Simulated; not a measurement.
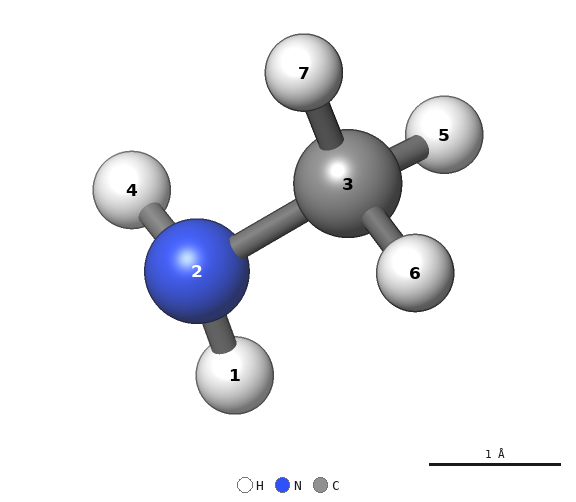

Atoms carry their numbers in the input. The geometry was computed by an optimisation with PBE0-D4/def2-TZVP.

Which atoms are bonded, and how long are the bonds?

```csv
bond,length (Å)
H1–N2,1.012
N2–C3,1.453
N2–H4,1.012
C3–H5,1.100
C3–H6,1.092
C3–H7,1.092
```

Cost: the PBE0-D4/def2-TZVP relaxation behind this (7 atoms in its input) took 1.2 s of wall time on 8 threads of Arm Neoverse V2. The host was shared, so the time is rough. The program was a development build.
